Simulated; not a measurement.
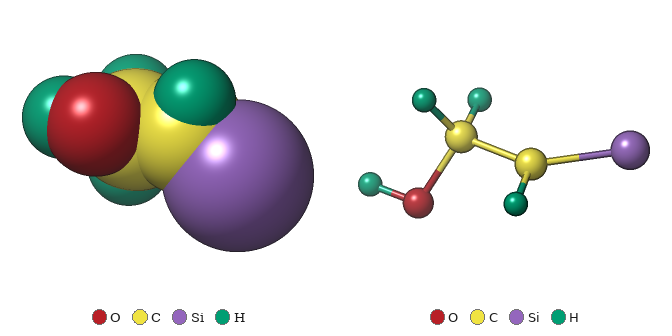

Figure made from data computed with an electronic-structure code.

The same structure drawn twice, from different directions.

What does the picture show?

Formula C₂H₄OSi. This geometry has C1 symmetry. Coordination: 1 O bent; 1 C tetrahedral; 1 C trigonal planar.

Run time: the PBE0-D4/def2-TZVP run behind this (8 atoms in its input) needed 41 s (wall time) on 2 threads of Arm Neoverse V1. The host was shared, and the program was a development build.
